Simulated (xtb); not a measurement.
# C2H10BNO (SMILES CO[BH-](C)[NH3+]) at GFN1-xTB

What is the energy change on altering one bond length of C2H10BNO at GFN1-xTB? 

The results are computed with xtb 6.7.1.

19 further runs of the same task are left out: 19 set aside as unsound or not needed.

**1. Starting point**

C2H10BNO: 15 atoms, total charge 0, spin state singlet. As SMILES, `CO[BH-](C)[NH3+]`. The coordinates come from a GFN2-xTB relaxation. This is one conformer, not always the lowest.

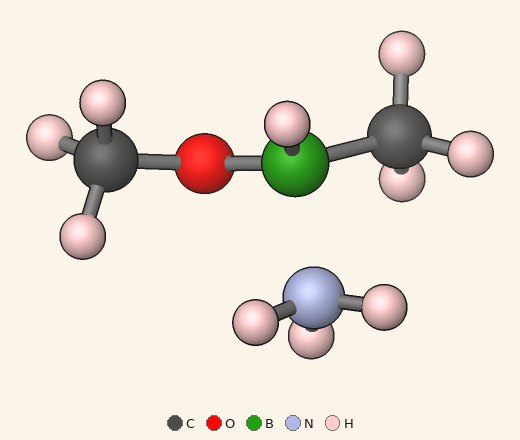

The structure, seen from a chosen angle (carbon dark grey, oxygen red, boron green, nitrogen light blue, hydrogen pink).

**2. Energy and gradient at GFN1-xTB**

The input, in.coord:

```
$coord angs
    -1.6930300    -0.0854400     1.3306500  C
    -0.3595000     0.2117700     1.0533900  O
     0.2940800    -0.4076700    -0.0392800  B
     1.8976400    -0.2534700     0.0362900  C
    -0.1257100     0.6378700    -1.4333500  N
    -1.9120700     0.2426600     2.3504400  H
    -2.3789900     0.4384700     0.6458000  H
    -1.8956200    -1.1609900     1.2523800  H
    -0.1351400    -1.4668500    -0.3935100  H
     2.1975900     0.7558600     0.3083700  H
     2.3884400    -0.5092400    -0.9014300  H
     2.3036600    -0.9159900     0.7955200  H
     0.4292700     0.3727800    -2.2364400  H
     0.1036100     1.5768800    -1.1318800  H
    -1.1142200     0.5633500    -1.6369500  H
$end
```

Run with:

```bash
$ xtb in.coord --grad --json --gfn 1 | tee xtb.out
```

The program printed:

```text
* xtb version 6.7.1
   ID    Z sym.   atoms
    1    6 C      1, 4
    2    8 O      2
    3    5 B      3
    4    7 N      5
    5    1 H      6-15

           -------------------------------------------------
          |                Calculation Setup                |
           -------------------------------------------------

          program call               : xtb in.coord --grad --json --gfn 1
          coordinate file            : in.coord
          omp threads                :                     1

           -------------------------------------------------
          |                 G F N 1 - x T B                 |
           -------------------------------------------------

      * Hamiltonian:
        H0-scaling (s, p, d)           1.850000    2.250000    2.000000
        zeta-weighting                 0.000000
      * Dispersion:
        s8                             2.400000
        a1                             0.630000
        a2                             5.000000
        s9                             0.000000
      * Repulsion:
        kExp                           1.500000
        rExp                           1.000000
      * Coulomb:
        alpha                          2.000000
        third order                    atomic
        anisotropic                    false
      * Halogen bond correction:
        rad-scale                      1.300000
        damping                        0.440000

          ...................................................
          :                      SETUP                      :
          :.................................................:
          :  # basis functions                  40          :
          :  # atomic orbitals                  40          :
          :  # shells                           30          :
          :  # electrons                        32          :
          :  # halogen bonds                     0          :
          :  max. iterations                   250          :
          :  Hamiltonian                  GFN1-xTB          :
          :  restarted?                      false          :
          :  GBSA solvation                  false          :
          :  PC potential                    false          :
          :  electronic temp.          300.0000000     K    :
          :  accuracy                    1.0000000          :
          :  -> integral cutoff          0.2500000E+02      :
          :  -> integral neglect         0.1000000E-07      :
          :  -> SCF convergence          0.1000000E-05 Eh   :
          :  -> wf. convergence          0.2000000E-04 e    :
          :  Broyden damping             0.4000000          :
          :  net charge                          0          :
          :  unpaired electrons                  0          :
          ...................................................

 iter      E             dE          RMSdq      gap      omega  full diag
   1    -19.1185871 -0.191186E+02  0.737E+00    7.29       0.0  T
   2    -19.1803884 -0.618013E-01  0.433E+00    7.02       1.0  T
   3    -19.1827884 -0.239992E-02  0.102E+00    6.37       1.0  T
   4    -19.1864375 -0.364913E-02  0.224E-01    6.34       1.0  T
   5    -19.1868498 -0.412301E-03  0.439E-02    6.37       1.0  T
   6    -19.1868650 -0.152059E-04  0.757E-03    6.40       3.4  T
   7    -19.1868652 -0.203999E-06  0.935E-04    6.41      27.6  T
   8    -19.1868652 -0.646947E-08  0.226E-04    6.41     114.2  T
   9    -19.1868652 -0.380240E-09  0.442E-05    6.41     584.7  T
  10    -19.1868652 -0.738964E-11  0.729E-06    6.41    3542.8  T

   *** convergence criteria satisfied after 10 iterations ***

         #    Occupation            Energy/Eh            Energy/eV
      -------------------------------------------------------------
         1        2.0000           -0.8087109             -22.0061
       ...           ...                  ...                  ...
        10        2.0000           -0.5248254             -14.2812
        11        2.0000           -0.4861011             -13.2275
        12        2.0000           -0.4751668             -12.9299
        13        2.0000           -0.4602903             -12.5251
        14        2.0000           -0.4456050             -12.1255
        15        2.0000           -0.4214538             -11.4683
        16        2.0000           -0.4041115             -10.9964 (HOMO)
        17                         -0.1686314              -4.5887 (LUMO)
        18                         -0.1235586              -3.3622
        19                         -0.0980255              -2.6674
        20                         -0.0950350              -2.5860
        21                         -0.0819294              -2.2294
       ...                                ...                  ...
        40                          0.6287810              17.1100
      -------------------------------------------------------------
                  HL-Gap            0.2354800 Eh            6.4077 eV
             Fermi-level           -0.2863715 Eh           -7.7926 eV

 SCC (total)                   0 d,  0 h,  0 min,  0.010 sec
 SCC setup                      ...        0 min,  0.000 sec (  0.860%)
 Dispersion                     ...        0 min,  0.000 sec (  0.469%)
 classical contributions        ...        0 min,  0.000 sec (  0.202%)
 integral evaluation            ...        0 min,  0.002 sec ( 23.367%)
 iterations                     ...        0 min,  0.002 sec ( 23.534%)
 molecular gradient             ...        0 min,  0.005 sec ( 49.869%)
 printout                       ...        0 min,  0.000 sec (  1.623%)

         :::::::::::::::::::::::::::::::::::::::::::::::::::::
         ::                     SUMMARY                     ::
         :::::::::::::::::::::::::::::::::::::::::::::::::::::
         :: total energy             -18.992085424127 Eh    ::
         :: gradient norm              0.021276018949 Eh/a0 ::
         :: HOMO-LUMO gap              6.407738308996 eV    ::
         ::.................................................::
         :: SCC energy               -19.186865203303 Eh    ::
         :: -> electrostatic           0.063290559396 Eh    ::
         :: repulsion energy           0.199307613541 Eh    ::
         :: dispersion energy         -0.004527834365 Eh    ::
         :: halogen bond corr.         0.000000000000 Eh    ::
         :: add. restraining           0.000000000000 Eh    ::
         :: total charge               0.000000000000 e     ::
         :::::::::::::::::::::::::::::::::::::::::::::::::::::

           -------------------------------------------------
          |                Property Printout                |
           -------------------------------------------------

    * Orbital Energies and Occupations

         #    Occupation            Energy/Eh            Energy/eV
      -------------------------------------------------------------
         1        2.0000           -0.8087109             -22.0061
       ...           ...                  ...                  ...
         4        2.0000           -0.6028301             -16.4038
         5        2.0000           -0.5987018             -16.2915
         6        2.0000           -0.5901786             -16.0596
         7        2.0000           -0.5750625             -15.6482
         8        2.0000           -0.5514426             -15.0055
         9        2.0000           -0.5426669             -14.7667
        10        2.0000           -0.5248254             -14.2812
        11        2.0000           -0.4861011             -13.2275
        12        2.0000           -0.4751668             -12.9299
        13        2.0000           -0.4602903             -12.5251
        14        2.0000           -0.4456050             -12.1255
        15        2.0000           -0.4214538             -11.4683
        16        2.0000           -0.4041115             -10.9964 (HOMO)
        17                         -0.1686314              -4.5887 (LUMO)
        18                         -0.1235586              -3.3622
        19                         -0.0980255              -2.6674
        20                         -0.0950350              -2.5860
        21                         -0.0819294              -2.2294
        22                         -0.0575387              -1.5657
        23                         -0.0484121              -1.3174
        24                         -0.0386943              -1.0529
        25                         -0.0257854              -0.7017
        26                         -0.0158395              -0.4310
        27                         -0.0076780              -0.2089
       ...                                ...                  ...
        40                          0.6287810              17.1100
      -------------------------------------------------------------
                  HL-Gap            0.2354800 Eh            6.4077 eV
             Fermi-level           -0.2863715 Eh           -7.7926 eV

  Mulliken/CM5 charges         n(s)   n(p)   n(d)
     1C     0.18267  0.07157   0.961  2.857  0.000
     2O    -0.51717 -0.56263   1.665  4.852  0.000
     3B     0.33285  0.10154   0.879  1.788  0.000
     4C    -0.20048 -0.28854   1.030  3.171  0.000
     5N    -0.38337 -0.95120   1.457  3.927  0.000
     6H     0.01450  0.07452   0.985  0.000  0.000
     7H    -0.01234  0.04736   1.012  0.000  0.000
     8H     0.00503  0.06568   0.995  0.000  0.000
     9H    -0.14477 -0.02885   1.145  0.000  0.000
    10H     0.01816  0.07728   0.982  0.000  0.000
    11H     0.00109  0.05850   0.999  0.000  0.000
    12H     0.03152  0.08899   0.968  0.000  0.000
    13H     0.21946  0.40941   0.781  0.000  0.000
    14H     0.23038  0.42327   0.770  0.000  0.000
    15H     0.22246  0.41310   0.778  0.000  0.000

Wiberg/Mayer (AO) data.
largest (>0.10) Wiberg bond orders for each atom

 ---------------------------------------------------------------------------
     #   Z sym  total        # sym  WBO       # sym  WBO       # sym  WBO
 ---------------------------------------------------------------------------
     1   6 C    3.938 --     6 H    0.984     7 H    0.980     8 H    0.979
                             2 O    0.970
     2   8 O    2.057 --     1 C    0.970     3 B    0.956
     3   5 B    3.379 --     4 C    0.969     2 O    0.956     9 H    0.923
                             5 N    0.487
     4   6 C    3.965 --    11 H    0.988    10 H    0.985    12 H    0.979
                             3 B    0.969
     5   7 N    3.340 --    13 H    0.940    15 H    0.938    14 H    0.934
                             3 B    0.487
     6   1 H    1.022 --     1 C    0.984
     7   1 H    1.016 --     1 C    0.980
     8   1 H    1.016 --     1 C    0.979
     9   1 H    0.977 --     3 B    0.923
    10   1 H    1.004 --     4 C    0.985
    11   1 H    1.006 --     4 C    0.988
    12   1 H    1.006 --     4 C    0.979
    13   1 H    0.963 --     5 N    0.940
    14   1 H    0.961 --     5 N    0.934
    15   1 H    0.962 --     5 N    0.938
 ---------------------------------------------------------------------------

Topologies differ in total number of bonds
Writing topology from bond orders to xtbtopo.mol

 dipole moment from electron density (au)
     X       Y       Z
  -0.8388   0.8724  -1.8076  total (Debye):    5.529

           -------------------------------------------------
          | TOTAL ENERGY              -18.992085424127 Eh   |
          | GRADIENT NORM               0.021276018949 Eh/α |
          | HOMO-LUMO GAP               6.407738308996 eV   |
           -------------------------------------------------

------------------------------------------------------------------------
------------------------------------------------------------------------
 total:
 * wall-time:     0 d,  0 h,  0 min,  0.017 sec
 *  cpu-time:     0 d,  0 h,  0 min,  0.017 sec
 * ratio c/w:     1.000 speedup
 SCF:
 * wall-time:     0 d,  0 h,  0 min,  0.010 sec
 *  cpu-time:     0 d,  0 h,  0 min,  0.010 sec
 * ratio c/w:     1.000 speedup
```

Standard error:

```text
normal termination of xtb
```

Run time: 0.034 s. Hardware: 1 thread of Intel Xeon Platinum 8488C (Sapphire Rapids), shared host.

(Continued in part 2 of 2.)
